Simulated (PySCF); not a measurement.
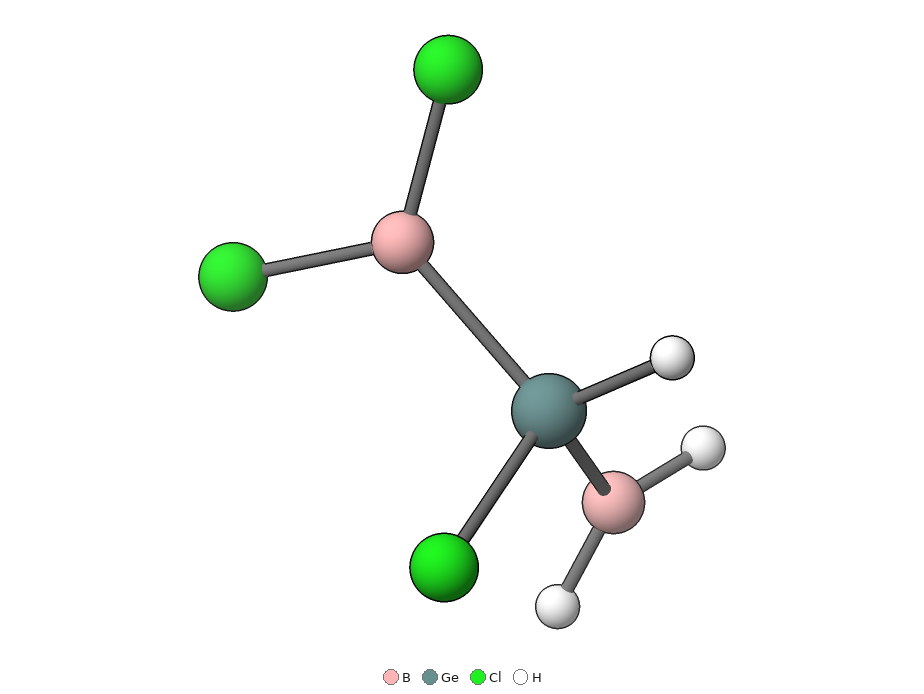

Computed geometry: GFN2-xTB optimisation. No frequency run is at hand to confirm it as a minimum. Properties computed with ωB97X-D/def2-SVPD, gas phase (PySCF 2.14.0). Excitations: vertical, linear response.

Q: Estimate the dipole moment.

A: 2.37 D.

Q: Give the mean static polarisability at this level.

A: 97.7 bohr³.

Q: Estimate the lowest vertical singlet excitation.

A: 3.99 eV.

Q: Estimate the HOMO–LUMO gap.

A: 8.58 eV.

The geometry is semi-empirical. Around B, Ge such bond lengths and angles can be off by a tenth of an ångström or more and by several degrees, and values that hang on the shape move with them.

Run time: the TDDFT wB97X-D/def2-SVPD run behind this (9 atoms in its input) took 28 s of wall time on one thread of Arm Neoverse V1, with a peak memory of 0.82 GiB. The host was shared with other jobs.
